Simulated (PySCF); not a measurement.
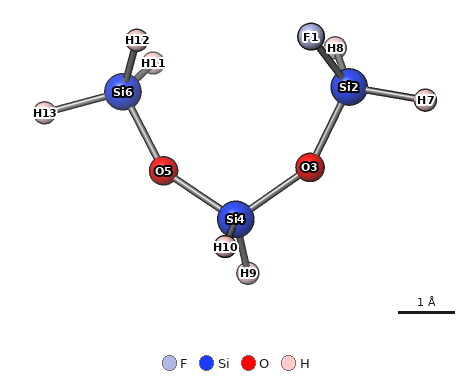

*The input geometry (ball-and-stick view, seen at a tilt; atoms are numbered from 1 in the order of the input).*

**NMR shielding calculation of Si3H7O2F**

Si3H7O2F, SMILES F[SiH2]O[SiH2]O[SiH3], computed with GIAO OPBE/pcSseg-1 NMR shielding, non-relativistic, gas phase (PySCF 2.14.0).

Some settings of this run were made unusual or wrong on purpose. The geometry comes from this level: GFN2-xTB. Figures and captions count atoms from 1; the log counts them from 0 in places.

**Input file**
```
{"job": {"kind": "nmr", "xc": "OPBE", "basis": "pcSseg-1", "pop": true, "scf": {"level_shift": 2.0, "max_cycle": 57}}, "charge": 0, "multiplicity": 1}
F     -1.777390    -0.503597     1.508003
Si    -2.069259    -0.664051    -0.063220
O     -1.302140     0.506080    -0.849682
Si     0.040034     1.372141    -1.150257
O      1.337263     0.635552    -0.540412
Si     2.029893    -0.528404     0.358104
H     -3.480617    -0.398067    -0.256156
H     -1.538621    -1.968238    -0.415891
H      0.181285     1.368967    -2.597472
H     -0.111218     2.647412    -0.468806
H      1.816630    -1.807337    -0.322980
H      1.433846    -0.528018     1.690973
H      3.435907    -0.131955     0.367573
```

The first line tells a small driver script what to run in PySCF; the rest is the geometry in Å.

Command:
```bash
OMP_NUM_THREADS=1 python <driver script> task.json out
```

**Output**
```
final grid: 107408 points
cycle   1  E = -1122.4047938448  dE =  8.540e-01  |g| = 1.286e+00  |ddm| = 3.097e+00
cycle   2  E = -1122.7236456698  dE = -3.189e-01  |g| = 5.211e-01  |ddm| = 6.101e-01
cycle   3  E = -1122.7910243398  dE = -6.738e-02  |g| = 3.157e-01  |ddm| = 2.947e-01
cycle   4  E = -1122.8166520328  dE = -2.563e-02  |g| = 2.249e-01  |ddm| = 1.808e-01
cycle   5  E = -1122.8294884664  dE = -1.284e-02  |g| = 1.614e-01  |ddm| = 1.339e-01
cycle   6  E = -1122.8361217970  dE = -6.633e-03  |g| = 1.149e-01  |ddm| = 1.016e-01
cycle   7  E = -1122.8395342131  dE = -3.412e-03  |g| = 8.396e-02  |ddm| = 7.689e-02
cycle   8  E = -1122.8413438981  dE = -1.810e-03  |g| = 6.388e-02  |ddm| = 5.917e-02
cycle   9  E = -1122.8423637240  dE = -1.020e-03  |g| = 4.944e-02  |ddm| = 4.663e-02
cycle  10  E = -1122.8429832655  dE = -6.195e-04  |g| = 3.770e-02  |ddm| = 3.733e-02
cycle  11  E = -1122.8433500932  dE = -3.668e-04  |g| = 2.962e-02  |ddm| = 3.000e-02
cycle  12  E = -1122.8435714791  dE = -2.214e-04  |g| = 2.409e-02  |ddm| = 2.410e-02
cycle  13  E = -1122.8437159830  dE = -1.445e-04  |g| = 1.938e-02  |ddm| = 1.963e-02
cycle  14  E = -1122.8438091052  dE = -9.312e-05  |g| = 1.581e-02  |ddm| = 1.603e-02
cycle  15  E = -1122.8438713368  dE = -6.223e-05  |g| = 1.287e-02  |ddm| = 1.317e-02
cycle  16  E = -1122.8439129626  dE = -4.163e-05  |g| = 1.055e-02  |ddm| = 1.084e-02
cycle  17  E = -1122.8439408322  dE = -2.787e-05  |g| = 8.763e-03  |ddm| = 8.934e-03
cycle  18  E = -1122.8439598347  dE = -1.900e-05  |g| = 7.332e-03  |ddm| = 7.375e-03
cycle  19  E = -1122.8439731284  dE = -1.329e-05  |g| = 6.081e-03  |ddm| = 6.127e-03
cycle  20  E = -1122.8439823023  dE = -9.174e-06  |g| = 5.101e-03  |ddm| = 5.088e-03
cycle  21  E = -1122.8439887791  dE = -6.477e-06  |g| = 4.257e-03  |ddm| = 4.241e-03
cycle  22  E = -1122.8439932941  dE = -4.515e-06  |g| = 3.581e-03  |ddm| = 3.533e-03
cycle  23  E = -1122.8439964701  dE = -3.176e-06  |g| = 3.036e-03  |ddm| = 2.952e-03
cycle  24  E = -1122.8439987271  dE = -2.257e-06  |g| = 2.570e-03  |ddm| = 2.468e-03
cycle  25  E = -1122.8440003498  dE = -1.623e-06  |g| = 2.164e-03  |ddm| = 2.070e-03
cycle  26  E = -1122.8440015219  dE = -1.172e-06  |g| = 1.808e-03  |ddm| = 1.746e-03
cycle  27  E = -1122.8440023475  dE = -8.256e-07  |g| = 1.540e-03  |ddm| = 1.464e-03
cycle  28  E = -1122.8440029505  dE = -6.031e-07  |g| = 1.290e-03  |ddm| = 1.237e-03
cycle  29  E = -1122.8440033709  dE = -4.204e-07  |g| = 1.119e-03  |ddm| = 1.039e-03
cycle  30  E = -1122.8440036781  dE = -3.072e-07  |g| = 9.623e-04  |ddm| = 8.750e-04
cycle  31  E = -1122.8440039047  dE = -2.266e-07  |g| = 8.185e-04  |ddm| = 7.431e-04
cycle  32  E = -1122.8440040718  dE = -1.671e-07  |g| = 6.880e-04  |ddm| = 6.289e-04
cycle  33  E = -1122.8440041919  dE = -1.201e-07  |g| = 5.870e-04  |ddm| = 5.326e-04
cycle  34  E = -1122.8440042791  dE = -8.718e-08  |g| = 5.041e-04  |ddm| = 4.519e-04
cycle  35  E = -1122.8440043427  dE = -6.359e-08  |g| = 4.343e-04  |ddm| = 3.830e-04
cycle  36  E = -1122.8440043896  dE = -4.688e-08  |g| = 3.734e-04  |ddm| = 3.256e-04
cycle  37  E = -1122.8440044242  dE = -3.466e-08  |g| = 3.195e-04  |ddm| = 2.772e-04
cycle  38  E = -1122.8440044500  dE = -2.576e-08  |g| = 2.718e-04  |ddm| = 2.365e-04
cycle  39  E = -1122.8440044688  dE = -1.883e-08  |g| = 2.335e-04  |ddm| = 2.016e-04
cycle  40  E = -1122.8440044827  dE = -1.389e-08  |g| = 2.013e-04  |ddm| = 1.723e-04
cycle  41  E = -1122.8440044929  dE = -1.025e-08  |g| = 1.739e-04  |ddm| = 1.472e-04
cycle  42  E = -1122.8440045006  dE = -7.642e-09  |g| = 1.495e-04  |ddm| = 1.259e-04
cycle  43  E = -1122.8440045063  dE = -5.662e-09  |g| = 1.293e-04  |ddm| = 1.079e-04
cycle  44  E = -1122.8440045105  dE = -4.259e-09  |g| = 1.107e-04  |ddm| = 9.258e-05
cycle  45  E = -1122.8440045137  dE = -3.161e-09  |g| = 9.534e-05  |ddm| = 7.949e-05
cycle  46  E = -1122.8440045160  dE = -2.348e-09  |g| = 8.250e-05  |ddm| = 6.829e-05
cycle  47  E = -1122.8440045178  dE = -1.743e-09  |g| = 7.154e-05  |ddm| = 5.870e-05
cycle  48  E = -1122.8440045191  dE = -1.317e-09  |g| = 6.185e-05  |ddm| = 5.051e-05
cycle  49  E = -1122.8440045201  dE = -9.813e-10  |g| = 5.340e-05  |ddm| = 4.353e-05
cycle  50  E = -1122.8440045208  dE = -7.453e-10  |g| = 4.606e-05  |ddm| = 3.756e-05
cycle  51  E = -1122.8440045214  dE = -5.543e-10  |g| = 3.991e-05  |ddm| = 3.240e-05
cycle  52  E = -1122.8440045218  dE = -4.118e-10  |g| = 3.473e-05  |ddm| = 2.801e-05
cycle  53  E = -1122.8440045221  dE = -3.154e-10  |g| = 3.017e-05  |ddm| = 2.419e-05
level shift removed, Fock matrix diagonalised once more
converged SCF energy = -1122.8440045221

GIAO shielding tensors (ppm)
atom      isotropic    diamagn.    paramagn.     s11        s22        s33       span
  0 F      327.583     472.251    -144.668    242.494    344.325    395.931    153.437
  1 Si     388.206     881.328    -493.121    377.187    393.177    394.256     17.069
  2 O      236.755     400.185    -163.430    199.826    227.447    282.993     83.167
  3 Si     400.808     882.414    -481.606    392.256    403.011    407.156     14.900
  4 O      293.472     399.959    -106.488    236.950    278.215    365.250    128.301
  5 Si     397.299     881.610    -484.311    363.058    364.042    464.797    101.738
  6 H       26.493      28.154      -1.660     22.829     24.139     32.512      9.682
  7 H       26.349      31.280      -4.931     23.366     24.267     31.412      8.046
  8 H       26.494      29.148      -2.653     22.867     24.368     32.248      9.381
  9 H       26.408      29.929      -3.521     22.905     24.305     32.014      9.109
 10 H       26.322      31.001      -4.679     23.273     24.854     30.840      7.567
 11 H       26.207      31.417      -5.209     22.805     25.557     30.260      7.455
 12 H       26.364      28.774      -2.410     22.824     24.689     31.578      8.754
```

**Outcome**

```tsv
quantity	value
outcome	converged
total energy	−1122.844005 hartree
HOMO	−7.18 eV
LUMO	−0.41 eV
dipole moment	0.98 D
isotropic shielding, F	327.6 ppm
isotropic shielding, Si	388.2 to 400.8 ppm
isotropic shielding, O	236.8 to 293.5 ppm
isotropic shielding, H	26.2 to 26.5 ppm
hardware	1 CPU thread, shared host
wall time	69 s
peak memory	0.76 GiB
```

Some settings of this run were drawn to be unusual or wrong. It converged; results that depend on the unusual settings are not reference values.

Hardware used: one thread of Arm Neoverse V1. The machine was shared with other jobs.
